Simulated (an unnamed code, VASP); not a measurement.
# In3GaN4 (random wurtzite alloy of GaN and InN) in two plane-wave programs

Wanted: the spread between two codes on one cell, functional and k mesh. The structure shown is frame 18 of the unnamed code's trajectory.

Calculated with the unnamed code; plane waves, with VASP 6.6.1 beside it; single point at LDA.

## (1) Set-up

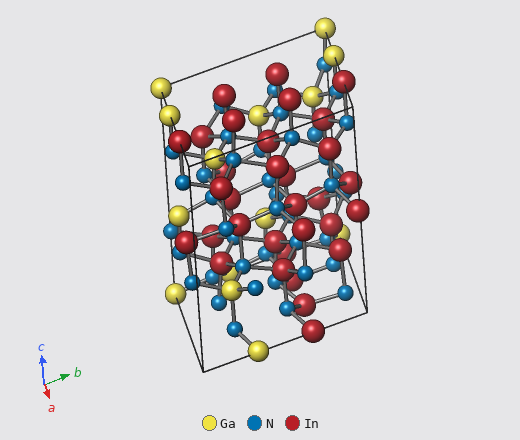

The starting structure, seen slightly off an axis (gallium yellow, nitrogen blue, indium red). Bonds to atoms that aren't drawn are left out. Some periodic images of atoms are drawn too.

The cell holds 72 atoms: 9 Ga, 36 N and 27 In. Its edges and angles: a = 10.368 Å, b = 10.368 Å, c = 11.147 Å, α = 90.0°, β = 90.0°, γ = 120.0°. It derives from GaN (wurtzite), repeated 3×3×2. As first built, before any earlier steps moved the atoms: wurtzite GaN, 3 x 3 x 2 conventional cells, 27 of 36 Ga sites given to In at random (x = 0.750), lattice by Vegard's rule (a = 3.456 A, c = 5.574 A); every coordinate displaced by a Gaussian of 0.07 A.

Structure file:

```cif
data_structure
_symmetry_space_group_name_H-M 'P 1'
_symmetry_Int_Tables_number 1
_cell_length_a 10.3680
_cell_length_b 10.3680
_cell_length_c 11.1470
_cell_angle_alpha 90.000
_cell_angle_beta 90.000
_cell_angle_gamma 120.000
_cell_volume 1037.72
loop_
_atom_site_label
_atom_site_type_symbol
_atom_site_fract_x
_atom_site_fract_y
_atom_site_fract_z
_atom_site_occupancy
Ga1 Ga 0.01031 0.00290 0.00078 1
Ga2 Ga 0.99961 0.33668 0.00493 1
Ga3 Ga 0.11081 0.55508 0.24568 1
Ga4 Ga 0.11388 0.55767 0.74552 1
Ga5 Ga 0.12097 0.88601 0.74510 1
Ga6 Ga 0.32928 0.99944 0.99106 1
Ga7 Ga 0.33885 0.01083 0.50319 1
Ga8 Ga 0.45078 0.23223 0.75936 1
Ga9 Ga 0.78612 0.23214 0.24932 1
N10 N 0.10053 0.21959 0.05553 1
N11 N 0.00875 0.00381 0.30432 1
N12 N 0.11025 0.20956 0.55596 1
N13 N 0.00954 0.98588 0.82945 1
N14 N 0.10550 0.54346 0.07586 1
N15 N 0.98566 0.34677 0.30354 1
N16 N 0.11502 0.55873 0.58018 1
N17 N 0.02809 0.35442 0.81975 1
N18 N 0.12853 0.91180 0.04953 1
N19 N 0.00193 0.64745 0.29406 1
N20 N 0.10870 0.88555 0.55749 1
N21 N 0.02472 0.67687 0.80099 1
N22 N 0.43088 0.19939 0.06143 1
N23 N 0.32898 0.00410 0.32545 1
N24 N 0.44224 0.20672 0.57738 1
N25 N 0.32864 0.00414 0.81545 1
N26 N 0.44516 0.54276 0.07004 1
N27 N 0.34203 0.33307 0.30762 1
N28 N 0.44986 0.55029 0.56468 1
N29 N 0.35105 0.33593 0.80175 1
N30 N 0.44430 0.89630 0.05209 1
N31 N 0.32067 0.67204 0.30743 1
N32 N 0.43481 0.89996 0.56678 1
N33 N 0.32368 0.66096 0.80831 1
N34 N 0.79301 0.23375 0.06258 1
N35 N 0.67778 0.01642 0.30792 1
N36 N 0.78283 0.22618 0.54939 1
N37 N 0.68797 0.00182 0.80251 1
N38 N 0.77685 0.55609 0.06265 1
N39 N 0.68657 0.32293 0.30057 1
N40 N 0.77027 0.53754 0.55373 1
N41 N 0.64791 0.31578 0.80538 1
N42 N 0.81066 0.90415 0.05070 1
N43 N 0.66215 0.65900 0.31077 1
N44 N 0.76332 0.87445 0.56528 1
N45 N 0.66736 0.67028 0.81669 1
In46 In 0.11343 0.23418 0.25315 1
In47 In 0.98439 0.98882 0.49262 1
In48 In 0.12498 0.21240 0.74799 1
In49 In 0.00793 0.34319 0.49835 1
In50 In 0.00284 0.67022 0.00678 1
In51 In 0.11187 0.87919 0.24857 1
In52 In 0.98829 0.65736 0.49787 1
In53 In 0.45817 0.22773 0.25693 1
In54 In 0.33687 0.33025 0.99520 1
In55 In 0.43392 0.55991 0.25559 1
In56 In 0.33529 0.31797 0.49747 1
In57 In 0.45529 0.55796 0.75171 1
In58 In 0.33376 0.65485 0.00322 1
In59 In 0.44502 0.89761 0.24442 1
In60 In 0.32726 0.65638 0.50961 1
In61 In 0.45452 0.89390 0.76170 1
In62 In 0.66808 0.00239 0.99420 1
In63 In 0.66916 0.99926 0.50475 1
In64 In 0.78675 0.21235 0.75159 1
In65 In 0.65672 0.33246 0.99577 1
In66 In 0.76674 0.55068 0.24914 1
In67 In 0.65595 0.32274 0.49178 1
In68 In 0.77384 0.55767 0.75153 1
In69 In 0.66377 0.67460 0.00194 1
In70 In 0.78214 0.89471 0.25129 1
In71 In 0.66424 0.66421 0.49321 1
In72 In 0.77806 0.87486 0.74804 1
```

## (2) the unnamed code: dynamics, LDA

The unnamed code runs on its default PAW (the set named soft_2) files.

This run makes the geometry at which the two programs are then compared.

Input file input.yaml:

```yaml
crystal:
  lattice:
    - [10.368, 0.0, 0.0]
    - [-5.184, 8.97895, 0.0]
    - [0.0, 0.0, 11.147]
  atoms:
    - { symbol: Ga, position: [0.01344, 0.0055, 0.00538] }
    - { symbol: "N", position: [0.12324, 0.22735, 0.05154] }
    - { symbol: In, position: [0.11407, 0.23228, 0.2555] }
    - { symbol: "N", position: [0.00063, 0.99787, 0.31045] }
    - { symbol: In, position: [0.98587, 0.98596, 0.49319] }
    - { symbol: "N", position: [0.11953, 0.22773, 0.55875] }
    - { symbol: In, position: [0.12728, 0.2167, 0.75096] }
    - { symbol: "N", position: [0.99195, 0.98952, 0.80893] }
    - { symbol: Ga, position: [0.00085, 0.33558, 0.00296] }
    - { symbol: "N", position: [0.10557, 0.54363, 0.05753] }
    - { symbol: Ga, position: [0.11106, 0.56004, 0.24174] }
    - { symbol: "N", position: [0.0059, 0.33312, 0.31453] }
    - { symbol: In, position: [0.00493, 0.34252, 0.50065] }
    - { symbol: "N", position: [0.10384, 0.56326, 0.55722] }
    - { symbol: Ga, position: [0.12633, 0.56827, 0.74259] }
    - { symbol: "N", position: [0.99855, 0.33475, 0.81002] }
    - { symbol: In, position: [0.0035, 0.67465, 0.00698] }
    - { symbol: "N", position: [0.11586, 0.88789, 0.05602] }
    - { symbol: In, position: [0.11213, 0.87751, 0.24655] }
    - { symbol: "N", position: [0.99651, 0.6589, 0.31704] }
    - { symbol: In, position: [0.99291, 0.65799, 0.49384] }
    - { symbol: "N", position: [0.11315, 0.89111, 0.56156] }
    - { symbol: Ga, position: [0.12238, 0.8823, 0.7407] }
    - { symbol: "N", position: [0.99257, 0.66767, 0.8115] }
    - { symbol: Ga, position: [0.32618, 0.99571, 0.99168] }
    - { symbol: "N", position: [0.43425, 0.2199, 0.05543] }
    - { symbol: In, position: [0.45546, 0.22546, 0.25555] }
    - { symbol: "N", position: [0.33203, 0.99959, 0.31415] }
    - { symbol: Ga, position: [0.33953, 0.01548, 0.50038] }
    - { symbol: "N", position: [0.44467, 0.21662, 0.56572] }
    - { symbol: Ga, position: [0.44722, 0.23468, 0.76413] }
    - { symbol: "N", position: [0.34198, 0.0159, 0.80994] }
    - { symbol: In, position: [0.33621, 0.33122, 0.99732] }
    - { symbol: "N", position: [0.45951, 0.55608, 0.06375] }
    - { symbol: In, position: [0.4355, 0.55687, 0.25927] }
    - { symbol: "N", position: [0.33181, 0.33742, 0.30394] }
    - { symbol: In, position: [0.33333, 0.31448, 0.49523] }
    - { symbol: "N", position: [0.44442, 0.55783, 0.56392] }
    - { symbol: In, position: [0.45466, 0.55849, 0.74945] }
    - { symbol: "N", position: [0.34801, 0.33568, 0.80037] }
    - { symbol: In, position: [0.33263, 0.66016, 0.00532] }
    - { symbol: "N", position: [0.45181, 0.89939, 0.06476] }
    - { symbol: In, position: [0.43728, 0.89484, 0.24408] }
    - { symbol: "N", position: [0.34533, 0.6846, 0.32278] }
    - { symbol: In, position: [0.32524, 0.65134, 0.50816] }
    - { symbol: "N", position: [0.43971, 0.87689, 0.56599] }
    - { symbol: In, position: [0.46048, 0.89325, 0.76536] }
    - { symbol: "N", position: [0.3271, 0.66325, 0.8171] }
    - { symbol: In, position: [0.66293, 0.00061, 0.99489] }
    - { symbol: "N", position: [0.78308, 0.22568, 0.05786] }
    - { symbol: Ga, position: [0.78345, 0.23248, 0.25267] }
    - { symbol: "N", position: [0.65875, 0.00124, 0.31115] }
    - { symbol: In, position: [0.66978, 0.00195, 0.50296] }
    - { symbol: "N", position: [0.78579, 0.21243, 0.56854] }
    - { symbol: In, position: [0.78773, 0.2093, 0.74904] }
    - { symbol: "N", position: [0.67137, 0.98463, 0.80399] }
    - { symbol: In, position: [0.65834, 0.33121, 0.99361] }
    - { symbol: "N", position: [0.77438, 0.55955, 0.05505] }
    - { symbol: In, position: [0.76427, 0.54798, 0.25249] }
    - { symbol: "N", position: [0.66826, 0.33327, 0.30746] }
    - { symbol: In, position: [0.65716, 0.32111, 0.491] }
    - { symbol: "N", position: [0.77238, 0.55472, 0.55572] }
    - { symbol: In, position: [0.77497, 0.55936, 0.74827] }
    - { symbol: "N", position: [0.67391, 0.34149, 0.80957] }
    - { symbol: In, position: [0.66454, 0.67052, 0.00373] }
    - { symbol: "N", position: [0.78656, 0.90273, 0.06289] }
    - { symbol: In, position: [0.782, 0.89282, 0.25078] }
    - { symbol: "N", position: [0.65439, 0.66744, 0.30122] }
    - { symbol: In, position: [0.66332, 0.66125, 0.49376] }
    - { symbol: "N", position: [0.7867, 0.89276, 0.56362] }
    - { symbol: In, position: [0.78148, 0.87571, 0.74559] }
    - { symbol: "N", position: [0.66533, 0.65556, 0.81773] }
kpoints:
  mp_grid: { grid: [1, 1, 1] }
hamiltonian:
  xc: lda
scf:
  occupations: { method: gaussian, width: 0.025 }
output:
  forces: true
md:
  timestep: 1.0
  n_steps: 55
  ensemble: nvt_langevin
  temperature: 300
  initial_velocities: maxwell_boltzmann
  seed: 2297
```

On the command line:

```sh
> dft run input.yaml --threads 8 --pin off --max-ram 15872MiB --backend cpu --events-out ev --progress --plain --runs-dir out
```

Numbers of over 12 decimals in the logs are rounded to 6 here.

The log of the run:

```text
Warning: md: disabling space-group detection — thermal motion breaks the input geometry's symmetry, so no spatial operation reduces the k-mesh or symmetrises the density; time reversal is kept, so that k and −k are solved as one point where they differ and the mesh holds both, and exact exchange and, on two spinor components, a DFT+U term hold to it where the run has them: on two components no moment then forms, and  [...]
Engine: dft, aarch64-unknown-linux-gnu
Pseudopotentials: kind: paw
Pseudopotential: Ga, paw, valence charge 13, recommended cutoff 420 eV (normal), Ga.paw
Pseudopotential: N, paw, valence charge 5, recommended cutoff 420 eV (normal), N.paw
Pseudopotential: In, paw, valence charge 13, recommended cutoff 420 eV (normal), In.paw
Functional definition: SPW92
  exchange = slater_x
  correlation = pw_c
Crystal: 72 atoms, lattice volume = 1037.716 Å³
Basis set: ecut = 420 eV, 20359 PW (Γ)
Bands: 396, of which v1, the nominal top of the filled ones, is band 324 counted from 1 (323 counted from 0)
Symmetry: 1 space group operations
k-points: 1
Non-local potential: Ga, projectors of the file, l = 0: 2, l = 1: 2, l = 2: 3, l = 3: 1
Non-local potential: N, projectors of the file, l = 0: 2, l = 1: 2, l = 2: 1
Non-local potential: In, projectors of the file, l = 0: 2, l = 1: 2, l = 2: 2, l = 3: 2
PAW form: soft (Blöchl's): semilocal exchange-correlation on the pseudo side does not see the compensation charge
PAW frozen core: Ga, regenerated for the run's functional, and the local potential with it (the file was generated under x = pbe(κ = 0.804, μ = 0.219515), c = pbe(β = 0.066725))
PAW frozen core: N, regenerated for the run's functional, and the local potential with it (the file was generated under x = pbe(κ = 0.804, μ = 0.219515), c = pbe(β = 0.066725))
PAW frozen core: In, regenerated for the run's functional, and the local potential with it (the file was generated under x = pbe(κ = 0.804, μ = 0.219515), c = pbe(β = 0.066725))
PAW one-centre angular grid: Ga, 590 points (default); XC on 64 Gauss nodes
PAW one-centre angular grid: N, 110 points (default); XC on 64 Gauss nodes
PAW one-centre angular grid: In, 590 points (default); XC on 64 Gauss nodes
Initial density: superposition of atomic densities (neutral atoms: chi_scale 0, normalization atom), corrected by the library's trained network
Initial wavefunctions: pseudopotential atomic-orbital guess
Functional: x = slater, c = lda
SCF iter   1: F=—  HF=-194158.866461 eV  |F-HF|=—  |Δ(HF+E_count)|=         —  Δρ=1.49e-2  dr2=2.61e0  ethr=1.77e-3  ⟨swp⟩=6.0  Hψ=1452  notcnv=0
preconditioner: auto → LDOS  [insulator: Δε(μ)=0.074 eV  Ē_g=14.875 eV  σ=0.025 eV  W_gap=0.96  n_scr=278 (ndim 8)  ℏωp=29.3 eV  f_vac=0.012  D(μ)=10.44/eV (n_scr^D=52)  ε∞_Penn≈4.9  β→1.0]
SCF iter   2: F=—  HF=-194159.012913 eV  |F-HF|=—  |Δ(HF+E_count)|=   1.46e-1  Δρ=1.65e-2  dr2=3.07e0  ethr=4.03e-4  ⟨swp⟩=3.0  Hψ=788  notcnv=0  defer=66
preconditioner: auto → Resta (q_TF=auto, 2.522 Å⁻¹)  ε∞=4.8  [insulator: Δε(μ)=0.122 eV  Ē_g=15.001 eV  σ=0.025 eV  W_gap=1.00  n_scr=278 (ndim 8)  ℏωp=29.3 eV  f_vac=0.010  D(μ)=0.24/eV (n_scr^D=0)  ε∞_Penn≈4.8  β→0.5]
SCF iter   3: F=—  HF=-194158.255173 eV  |F-HF|=—  |Δ(HF+E_count)|=   7.58e-1  Δρ=3.15e-3  dr2=1.08e-1  ethr=4.03e-4  ⟨swp⟩=4.0  Hψ=661  notcnv=0  defer=66
SCF iter   4: F=—  HF=-194158.243934 eV  |F-HF|=—  |Δ(HF+E_count)|=   1.12e-2  Δρ=1.40e-3  dr2=1.47e-2  ethr=1.67e-5  ⟨swp⟩=2.0  Hψ=384  notcnv=0  defer=66
SCF iter   5: F=—  HF=-194158.240780 eV  |F-HF|=—  |Δ(HF+E_count)|=   3.15e-3  Δρ=5.33e-4  dr2=2.84e-3  ethr=2.26e-6  ⟨swp⟩=2.0  Hψ=433  notcnv=0  defer=66
SCF iter   6: F=—  HF=-194158.240387 eV  |F-HF|=—  |Δ(HF+E_count)|=   3.93e-4  Δρ=1.24e-4  dr2=1.52e-4  ethr=4.38e-7  ⟨swp⟩=2.0  Hψ=350  notcnv=0  defer=66
SCF iter   7: F=—  HF=-194158.240345 eV  |F-HF|=—  |Δ(HF+E_count)|=   4.22e-5  Δρ=3.83e-5  dr2=1.36e-5  ethr=2.35e-8  ⟨swp⟩=2.0  Hψ=644  notcnv=0  defer=66
SCF iter   8: F=—  HF=-194158.240836 eV  |F-HF|=—  |Δ(HF+E_count)|=   4.92e-4  Δρ=1.72e-5  dr2=3.23e-6  ethr=2.10e-9  ⟨swp⟩=2.0  Hψ=717  notcnv=0  defer=66
SCF iter   9: F=—  HF=-194158.240836 eV  |F-HF|=—  |Δ(HF+E_count)|=   5.13e-7  Δρ=5.31e-6  dr2=2.39e-7  ethr=4.99e-10  ⟨swp⟩=2.0  Hψ=643  notcnv=0  defer=66
SCF iter  10: F=-194158.240836 eV  HF=-194158.240836 eV  |F-HF|=2.18e-8  |Δ(HF+E_count)|=  2.62e-10  Δρ=2.36e-6  dr2=4.18e-8  ethr=1.11e-11  ⟨swp⟩=3.0  Hψ=1050  notcnv=0
SCF 1 converged in 10 iterations: F = -194158.240836 eV  dr2 = 4.18e-8
[...]
md step    41: t =    41.00 fs  T =   730.8 K  F+E_penalty+E_count = -194165.22630251 eV  E_kin = 6.801189 eV  (7 SCF iters)
md step    42: t =    42.00 fs  T =   735.5 K  F+E_penalty+E_count = -194165.42298197 eV  E_kin = 6.844685 eV  (8 SCF iters)
md step    43: t =    43.00 fs  T =   749.1 K  F+E_penalty+E_count = -194165.56856773 eV  E_kin = 6.972080 eV  (8 SCF iters)
md step    44: t =    44.00 fs  T =   739.0 K  F+E_penalty+E_count = -194165.65825479 eV  E_kin = 6.878023 eV  (8 SCF iters)
md step    45: t =    45.00 fs  T =   735.5 K  F+E_penalty+E_count = -194165.69650501 eV  E_kin = 6.844785 eV  (8 SCF iters)
md step    46: t =    46.00 fs  T =   721.9 K  F+E_penalty+E_count = -194165.68877320 eV  E_kin = 6.718456 eV  (8 SCF iters)
md step    47: t =    47.00 fs  T =   705.9 K  F+E_penalty+E_count = -194165.63643289 eV  E_kin = 6.569424 eV  (8 SCF iters)
md step    48: t =    48.00 fs  T =   679.7 K  F+E_penalty+E_count = -194165.54728562 eV  E_kin = 6.325897 eV  (8 SCF iters)
md step    49: t =    49.00 fs  T =   660.1 K  F+E_penalty+E_count = -194165.43030607 eV  E_kin = 6.143060 eV  (8 SCF iters)
md step    50: t =    50.00 fs  T =   650.7 K  F+E_penalty+E_count = -194165.29210343 eV  E_kin = 6.055790 eV  (14 SCF iters)
md step    51: t =    51.00 fs  T =   615.2 K  F+E_penalty+E_count = -194165.13686806 eV  E_kin = 5.725671 eV  (8 SCF iters)
md step    52: t =    52.00 fs  T =   583.8 K  F+E_penalty+E_count = -194164.97368388 eV  E_kin = 5.433490 eV  (9 SCF iters)
md step    53: t =    53.00 fs  T =   554.8 K  F+E_penalty+E_count = -194164.81603076 eV  E_kin = 5.163824 eV  (8 SCF iters)
md step    54: t =    54.00 fs  T =   541.7 K  F+E_penalty+E_count = -194164.66792832 eV  E_kin = 5.041825 eV  (9 SCF iters)
[...]
md step    55: t =    55.00 fs  T =   509.5 K  F+E_penalty+E_count = -194164.52630177 eV  E_kin = 4.741926 eV  (15 SCF iters)
SCF converged after 15 iterations
Free energy (F): -194164.526302 eV
Harris-Foulkes:  -194164.526302 eV  (|F-HF|=5.12e-8)
Internal energy: -194164.498741 eV  (E = F + TS)
E sigma→0 (E₀):  -194164.512522 eV
Entropy (-TS):   -0.027560 eV (-0.383 meV/atom)
Fermi energy:    9.381590 eV
--- Per-component energies (eV) ---
  E_band       = -296.311993
  E_kinetic    = 12318.788875
  E_local      = -52543.643693  (includes V_loc(G=0)·N_el)
  E_nonlocal   = 15620.057549
  E_hartree    = 21542.314774
  E_xc         = -8480.266739
  E_vxc        = -5941.152215  (∫ρ·V_xc dr)
  E_paw        = -130005.139305  (= ΣΔE_a)
  E_vpaw       = -12834.995041  (= ΣTr[D̂ρ^β])
  E_aug_tail   = 0.002804  (compensation charges beyond the density's cutoff)
  E_ewald      = -52642.733394
  E_core_change = 26.120387  (= ΣΔE_core)
  E_smearing   = -0.027560  (= −TS)
  E_closure    = 0.000000  (closes the sum)
  Σ components = -194164.526302   (vs F -194164.526302, Δ=0.00e0)
--- Forces (eV/Å), atoms counted from 1 ---
  atom   1  Ga    -0.64994665    -0.96387620     0.24836708
  atom   2  N      0.28122263    -0.13204607    -0.10547256
  atom   3  In     0.91014740    -0.96839055    -0.23844312
  atom   4  N      0.70419776     0.27207667    -0.55909535
  atom   5  In     1.65016418     0.59226514     0.80043440
  atom   6  N      0.85041190    -0.45013766    -0.31372296
  atom   7  In    -0.03613661     1.59192773     0.85572847
  atom   8  N      1.75708615    -0.26184626     1.64980366
  atom   9  Ga    -0.03696796    -1.27452062    -0.04530478
  atom  10  N     -0.51875126     0.37068688     1.86055581
  atom  11  Ga     0.43115465     0.52204523     0.25287902
  atom  12  N     -1.38520939     1.20927144    -1.79721691
  atom  13  In    -1.23973892     0.03971140     1.32859390
  atom  14  N      0.18865617    -0.38714840     1.42146568
  atom  15  Ga     0.38491213     0.96181906    -1.16055579
  atom  16  N      0.02646484     0.63038546    -0.82308080
  atom  17  In    -0.75729893     0.17421711    -0.63584096
  atom  18  N      0.29319940     0.96158311    -1.09525187
  atom  19  In     0.22565932     1.11208830     0.24941448
  atom  20  N      1.16423273    -1.54298830    -0.19248368
  atom  21  In     0.13810266     0.36587304     0.34926688
  atom  22  N      0.01792798     0.40103665    -1.19904777
  atom  23  Ga    -0.24129167    -0.64178897     0.60969831
  atom  24  N      1.88590375     0.81438178     0.13062899
[...]
atom  65  In     0.22581211    -0.36712327    -0.68348979
  atom  66  N      1.64198034     0.54245059    -0.67390271
  atom  67  In    -0.29565691    -0.05514787     0.38825254
  atom  68  N      0.14997524     0.05086128     0.48248635
  atom  69  In    -0.73971359     0.47137173    -0.07545519
  atom  70  N     -0.90967107    -1.13734878    -0.30135865
  atom  71  In    -1.63161525    -0.65259603    -0.50222096
  atom  72  N     -0.52393866     0.87643709    -0.01921332
  max |Σ_I F_I| component: 2.19e-4 eV/Å
--- MD trajectory: 55 steps, t = 0.0 → 55.0 fs ---
  final state: T = 509.5 K   F+E_penalty+E_count = -194164.52630177 eV   E_kin = 4.741926 eV
```

Wall time 4.5 min (8 threads of Arm Neoverse V2, shared host).

(Part 1 of 2 ends here.)

[Lines on the potential files, build, host, timing and source positions are cut from VASP's logs without a mark.]

[Logs are printed without paths, hosts, clocks, repeated set-up lines and the standing remarks that a program may print on its own settings, such as how far it seeks lower states.]

[Hosts, paths, dates, database ids (printed as entryN), source tags and the programs' standing remarks are cut or masked in the printed files.]
